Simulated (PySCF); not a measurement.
# BCl (SMILES [B]Cl) at RPA@PBE/STO-3G

Aim: the vertical singlet–triplet gap of BCl at RPA@PBE/STO-3G, from 2 runs. The job is set up through a Python script.

The results are computed with PySCF 2.14.0.

**1. The system as given**

The species is BCl (2 atoms), typed as a singlet with charge 0. As SMILES, `[B]Cl`. The shape comes from GFN2-xTB, which is rough for such elements, and wasn't checked as a minimum.

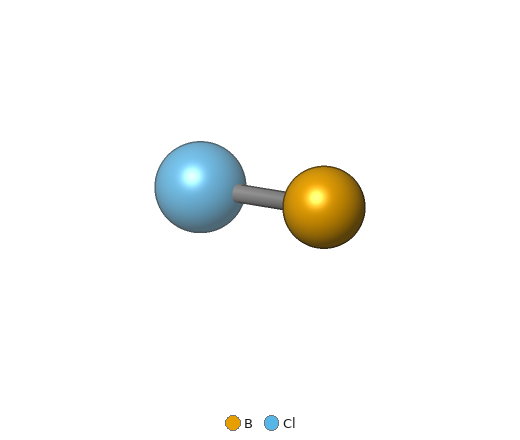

Viewed from a chosen angle; boron amber, chlorine blue.

**2. The energy at RPA@PBE/STO-3G**

calc.py reads:

```python
from pyscf import gto, dft
from pyscf.gw.rpa import RPA

mol = gto.M(
    atom='''
B      0.000000     0.000000     0.000000
Cl     0.000000     0.000000     2.982989
''',
    verbose=3,
    unit='bohr',
    max_memory=1860,
    basis='sto-3g',
)

mf = dft.RKS(mol, xc='pbe')
mf.conv_tol = 1e-10
mf.grids.level = 5
mf.kernel()
if not mf.converged:
    mf = mf.newton().run(mf.mo_coeff, mf.mo_occ)

rpa = RPA(mf, frozen=6)
rpa.kernel()
e_exx = mf.to_hf().energy_tot(mf.make_rdm1())
e_final = e_exx + rpa.e_corr
print('Final energy', e_final)
```

The run is started by

```
$ OMP_NUM_THREADS=1 python calc.py
```

What it wrote:

```text
converged SCF energy = -479.341040897334
E(RPA) = -478.743453367104  E_corr = -0.112018578741004  E_hf = -478.631434788363
Final energy -478.92800103814386
```

Wall time 2.2 s (1 thread of Arm Neoverse N1, shared host); peak memory 0.17 GiB.

**3. The triplet**

run.py reads:

```python
from pyscf import gto, dft
from pyscf.gw.urpa import URPA

system = gto.M(
    atom='''
B      0.000000     0.000000     0.000000
Cl     0.000000     0.000000     2.982989
''',
    charge=0,
    spin=2,
    basis='sto-3g',
    max_memory=1860,
    unit='bohr',
    verbose=4,
)

mf = dft.UKS(system, xc='pbe')
mf.conv_tol = 1e-10
mf.grids.level = 5
mf.kernel()
if not mf.converged:
    mf = mf.newton().run(mf.mo_coeff, mf.mo_occ)

rpa = URPA(mf, frozen=6)
rpa.kernel()
e_exx = mf.to_hf().energy_tot(mf.make_rdm1())
e_final = e_exx + rpa.e_corr
print(f'total energy: {e_final:.8f} hartree')
```

The run is started by

```
$ OMP_NUM_THREADS=1 python run.py
```

What it wrote:

```text
PySCF version 2.14.0

[INPUT] num. atoms = 2
[INPUT] num. electrons = 22
[INPUT] charge = 0
[INPUT] spin (= nelec alpha-beta = 2S) = 2
[INPUT] symmetry False subgroup None
[INPUT] Mole.unit = bohr
[INPUT] Symbol           X                Y                Z      unit          X                Y                Z       unit  Magmom
[INPUT]  1 B      0.000000000000   0.000000000000   0.000000000000 AA    0.000000000000   0.000000000000   0.000000000000 Bohr   0.0
[INPUT]  2 Cl     0.000000000000   0.000000000000   1.578529799225 AA    0.000000000000   0.000000000000   2.982989000000 Bohr   0.0

nuclear repulsion = 28.4949089654705
number of shells = 8
number of NR pGTOs = 42
number of NR cGTOs = 14
basis = sto-3g
ecp = {}

[... 35 lines left out ...]
[... the frontier-level lines of each cycle are left out ...]
[... 3 lines left out ...]
[... 5 lines left out ...]
[... 5 lines left out ...]
[... 5 lines left out ...]
[... 5 lines left out ...]
[... 5 lines left out ...]

cycle= 6 E= -479.267032578928  delta_E= -2.38e-09  |g|= 1.04e-06  |ddm|= 0.000154


cycle= 7 E= -479.267032578949  delta_E= -2.07e-11  |g|= 5.72e-07  |ddm|= 5.04e-05


Extra cycle  E= -479.267032578969  delta_E= -2.01e-11  |g|= 5.77e-07  |ddm|= 5.16e-05
converged SCF energy = -479.267032578969  <S^2> = 2.0069945  2S+1 = 3.0046594

******** <class 'pyscf.gw.urpa.URPA'> ********
nocc = (np.int64(6), np.int64(4)), nmo = (8, 8)
frozen orbitals 6
mem_avail = 1676.56  mem_blk = 0.00  auxlen = 110

******** <class 'pyscf.df.df.DF'> ********
auxbasis = auxmol.basis = {'B': 'def2-svp-ri', 'Cl': 'def2-svp-ri'}
Lowest orbital energy difference: ( 1.0924e-02,  2.4819e-01)
E(URPA) = -478.652109723528  E_corr = -0.0576869317360298  E_hf = -478.594422791792
total energy: -478.83720596 hartree
```

It took 3.3 s on 1 thread of Arm Neoverse N1, shared host; peak memory 0.17 GiB.

**4. Outcome**

Level: RPA@PBE/STO-3G, 6 core orbitals frozen.

| quantity | value |
| --- | --- |
| singlet: total energy | -478.92800 Eh |
| singlet: dipole moment (PBE Kohn–Sham density) | 1.07 D |
| singlet: HOMO energy (PBE Kohn–Sham orbitals) | -2.61 eV |
| singlet: LUMO energy (PBE Kohn–Sham orbitals) | 0.78 eV |
| singlet: HOMO–LUMO gap (PBE Kohn–Sham orbitals) | 3.39 eV |
| singlet: RPA correlation energy (valence) | -112.0 mEh |
| triplet: total energy | -478.83721 Eh |
| triplet: dipole moment (PBE Kohn–Sham density) | 0.72 D |
| triplet: HOMO energy (PBE Kohn–Sham orbitals) (highest over α and β) | -0.27 eV |
| triplet: RPA correlation energy (valence) | -57.7 mEh |
| triplet: ⟨S²⟩ | 2.007 |
| vertical energy of the triplet above the singlet | 2.471 eV |

**Reading.** At this shape the triplet lies 2.47 eV (57 kcal/mol) above the singlet.
